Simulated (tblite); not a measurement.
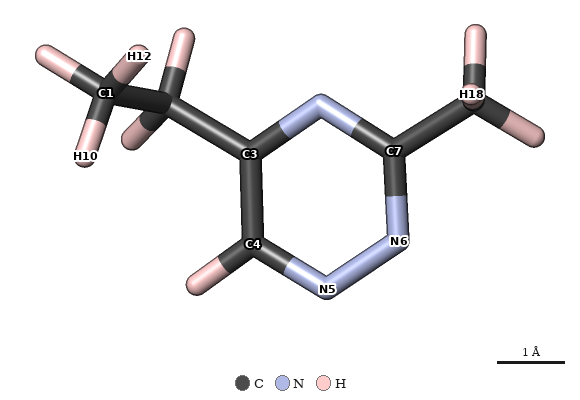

This is the input geometry for a relaxation of C₆H₉N₃. Style: stick. Shown at a tilt.

All numbers below come from tblite 0.8.0, GFN2-xTB geometry optimisation, gas phase.

```xyz
18

C    -2.5007    0.4220    0.7542
C    -1.8471    0.0636   -0.5713
C    -0.4167   -0.4031   -0.3530
C    -0.1392   -1.7145   -0.0960
N     1.1252   -2.1303    0.1249
N     2.1109   -1.2052    0.0544
C     1.8037    0.0872   -0.2155
C     2.9250    1.0823   -0.2314
N     0.5532    0.5314   -0.4132
H    -2.5568   -0.4366    1.4360
H    -3.5362    0.7671    0.5765
H    -1.9684    1.2231    1.2676
H    -1.8500    0.9330   -1.2156
H    -2.4139   -0.7232   -1.0738
H    -0.9018   -2.4803   -0.0231
H     3.8376    0.6138   -0.5869
H     2.6762    1.9191   -0.8923
H     3.0904    1.4568    0.7735
```

Predict the outcome.

Answer. The atom that moves furthest after the best rigid fit is H17 (0.069 Å). By element the largest moves are H 0.069 Å, N 0.049 Å, C 0.044 Å. Some distances before and after: N5–N6 1.354 → 1.303 Å, C3–C4 1.365 → 1.403 Å, N6–C7 1.356 → 1.324 Å, C3–N9 1.348 → 1.322 Å. Bond angles that change, for instance: C4–C3–N9 121.9° → 118.8°, H16–C8–H17 108.9° → 111.1°, C4–N5–N6 117.6° → 119.6°. Over 34 geometry steps the energy falls by 20.2 kJ/mol. Cost: 0.33 s on 1 thread of Arm Neoverse N1 (shared host).

Final geometry:

```xyz
18

C    -2.4916    0.4203    0.7553
C    -1.8356    0.0857   -0.5869
C    -0.4333   -0.3806   -0.3657
C    -0.1125   -1.7139   -0.0679
N     1.1366   -2.0823    0.1263
N     2.0882   -1.1949    0.0591
C     1.7806    0.0667   -0.1989
C     2.8866    1.0621   -0.2378
N     0.5413    0.5104   -0.4254
H    -2.5093   -0.4533    1.4039
H    -3.5129    0.7570    0.5965
H    -1.9374    1.2116    1.2545
H    -1.8124    0.9792   -1.2116
H    -2.4056   -0.6963   -1.0924
H    -0.8590   -2.4917    0.0017
H     3.8025    0.5861   -0.5749
H     2.6142    1.8891   -0.8871
H     3.0509    1.4510    0.7664
```

After the run, drawn alike:

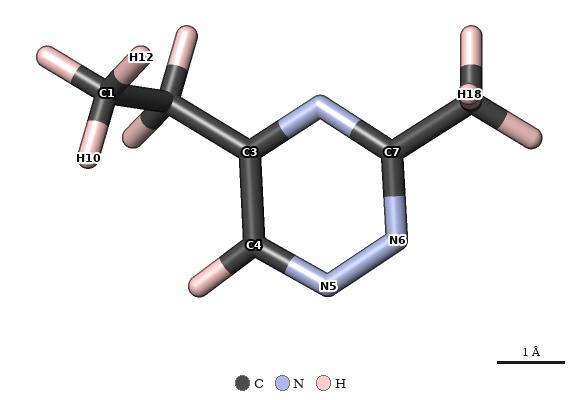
